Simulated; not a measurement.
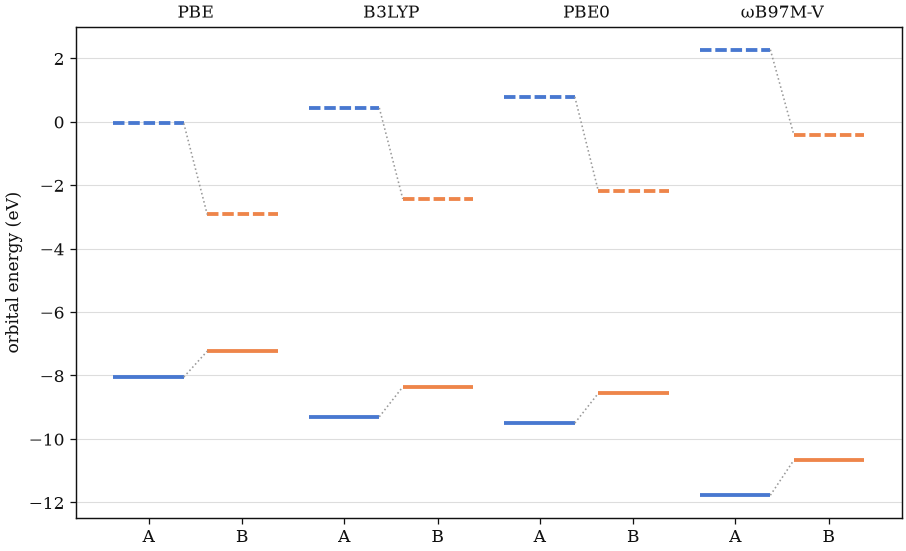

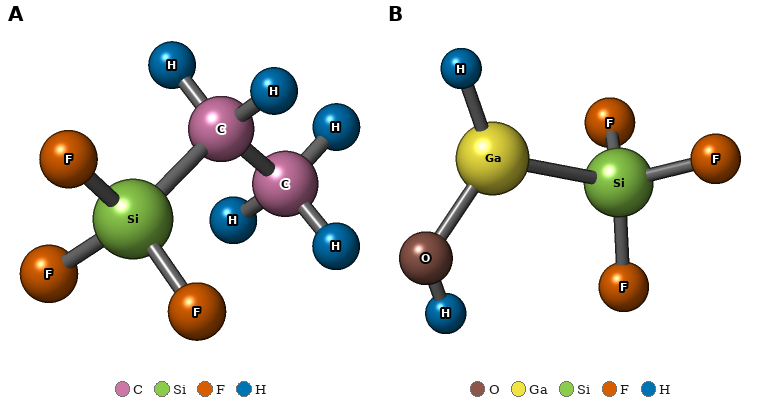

One change: A, C₂H₅F₃Si (SMILES CC[Si](F)(F)F), becomes B, GaSiH₂OF₃ (SMILES [OH][GaH][Si](F)(F)F). C₂H₅ on Si is replaced by GaH₂O (bound through Ga). HOMO (solid) and LUMO (dashed) computed in def2-TZVPP at PBE0-D4/def2-TZVP geometries, both minima by their frequencies, gas phase. Empty levels above zero depend strongly on the basis.

What does the change do to HOMO and LUMO?

PBE: the HOMO rises by 0.82 eV, the LUMO falls by 2.87 eV, and the separation goes from 8.00 to 4.31 eV. B3LYP: the HOMO rises by 0.94 eV, the LUMO falls by 2.87 eV, and the separation goes from 9.74 to 5.93 eV. PBE0: the HOMO rises by 0.94 eV, the LUMO falls by 2.97 eV, and the separation goes from 10.29 to 6.38 eV. ωB97M-V: the HOMO rises by 1.11 eV, the LUMO falls by 2.68 eV, and the separation goes from 14.05 to 10.26 eV.

Do the functionals agree on the effect?

They agree on the direction for both levels; the HOMO shift lies between 0.82 and 1.11 eV and the LUMO shift between −2.97 and −2.68 eV, while the separations themselves differ by up to 6.1 eV between functionals.
